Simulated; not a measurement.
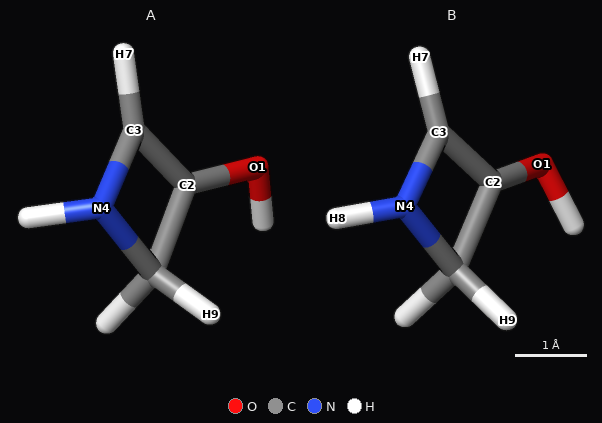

Two geometries of C$_{3}$H$_{5}$NO, drawn at one scale. One is the start of a relaxation, the other its converged end. Style: stick. Shown from a free direction.

The calculation used RKS PBE/def2-SVP. Set-up: no spin polarisation; force threshold 0.015 eV/Å; at most 40 steps.

### Which of the two is the end point?

Structure A is the relaxed one. The run was meant to prepare an end point of a later path (torsion) calculation, from a guessed geometry; whether the relaxed structure still is that end point isn't judged here. The atom that moves furthest after the best rigid fit is the O atom (0.24 Å). Largest moves by element: O 0.24 Å, H 0.23 Å, N 0.11 Å, C 0.09 Å. Near-neighbour distances that change, for instance: C–O 1.220 → 1.357 Å, C–N 1.335 → 1.447 Å, C–N 1.439 → 1.501 Å, H–O 1.030 → 0.975 Å. Bond angles that change, for instance: C–N–H 125.5° → 113.8°, C–N–H 119.2° → 112.5°, C–C–H 132.6° → 137.4°. The energy falls by 1.156 eV in 11 accepted moves (12 points after the start). The largest force component goes from 8.1 to 0.014 eV/Å. The line search rejected the trial step at point 3 of the run, counted from 0. Cost: 22 s on 2 threads of Intel(R) Xeon(R) Platinum 8488C (Sapphire Rapids), on a shared host, peak memory 0.19 GiB.
